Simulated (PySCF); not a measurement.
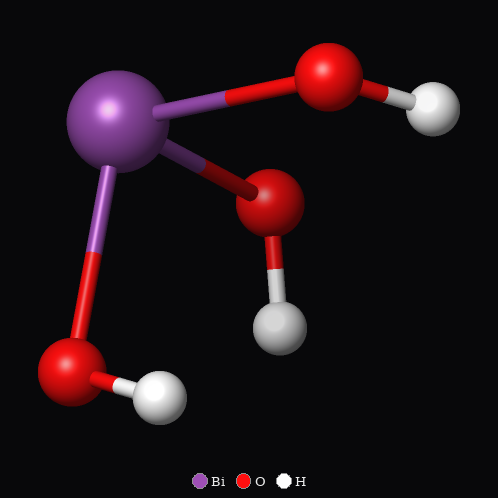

A ball-and-stick model of a molecule.

The computed structure is the end point of a PBE0/def2-SVP with core potentials optimisation.

Question: What is the molecular formula?

Answer: BiH₃O₃, 7 atoms: 1 bismuth, 3 hydrogen and 3 oxygen.

Question: How many atoms are distinct by symmetry?

Answer: 3: 1 Bi, 3 O, 3 H.

Question: How many bonds of each kind are drawn?

Answer: 3 Bi–O, 3 O–H.

Question: Which point group does it belong to?

Answer: C3.

Question: Write the SMILES.

Answer: [OH][Bi]([OH])[OH]

The parts below concern this one geometry. Atoms keep their numbers from picture to picture.

Shape

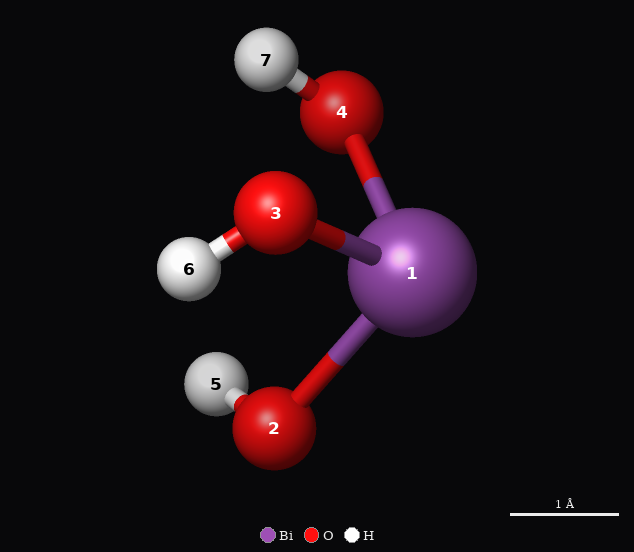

Estimate the angles O2–Bi1–O3, Bi1–O2–H5.

```csv
angle,degrees
O2–Bi1–O3,94.5
Bi1–O2–H5,107.8
```

Charges

The questions are on Mulliken charges. Level of theory: RKS-based PBE0, Bi def2-SVP with ECP60, O def2-SVP, H def2-SVP; scalar-relativistic core potentials; density fitting (PySCF 2.14.0).

Give the Mulliken charges atom by atom.

```csv
atom,value (e)
Bi1,1.09
O2,−0.55
O3,−0.55
O4,−0.55
H5,0.19
H6,0.19
H7,0.19
```

Bond orders

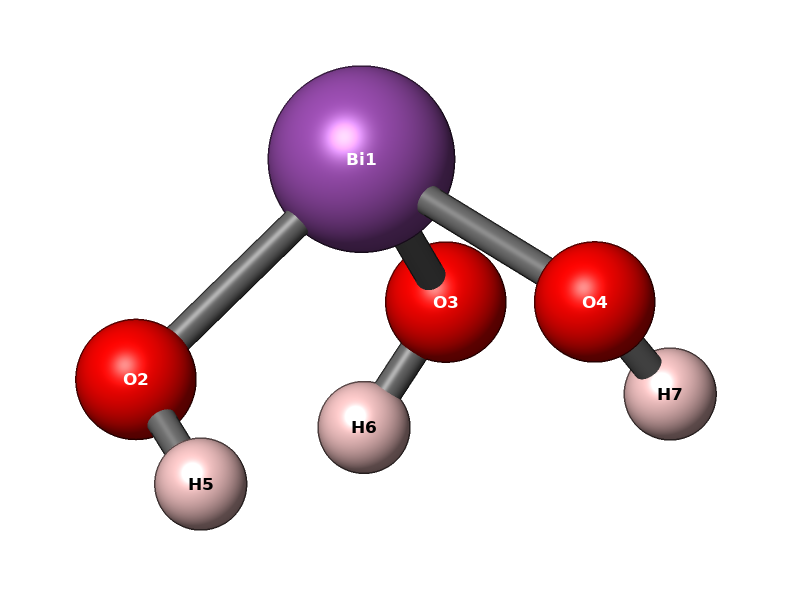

Every bond is drawn as one stick. Method: PBE0/def2-SVP, core potentials on Bi (PySCF 2.14.0).

List the Mayer bond orders of Bi1–O2, O2–H5 (one bond of each equivalent set).

```csv
bond,Mayer order,length (Å)
Bi1–O2,0.90,2.087
O2–H5,0.96,0.968
```

Dipole moment

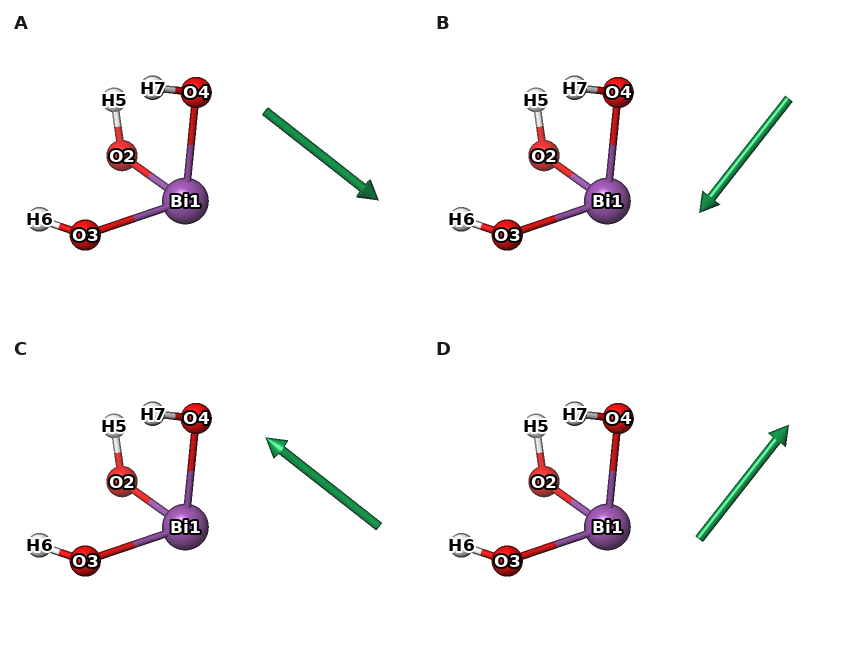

The same molecule four times, each with an arrow. Level of theory: RKS-based PBE0, Bi def2-SVP with ECP60, O def2-SVP, H def2-SVP; scalar-relativistic core potentials; density fitting (PySCF 2.14.0).

Question: Which arrow points along the dipole moment, from the negative to the positive end?

Answer: A. The dipole moment is 0.89 D; it points from the side of H5, H6, H7 to the side of Bi1 (the outermost atoms at the two ends).

Vibrations

Harmonic vibrations computed with RKS-based PBE0, Bi def2-SVP with ECP60, O def2-SVP, H def2-SVP; scalar-relativistic core potentials; density fitting (PySCF 2.14.0) at a stationary point of the same level.

Question: How many vibrational modes are there, and where do they lie?

Answer: 15 modes: 125, 125, 171, 295, 295, 382, 565, 565, 588, 823, 823, 847, 3844, 3844, 3844 cm⁻¹.

Mulliken values depend strongly on the basis set and can even reverse the polarity of a bond.

The PySCF run behind this (7 atoms in its input) took 36 s of wall time on 4 threads (processor not recorded).
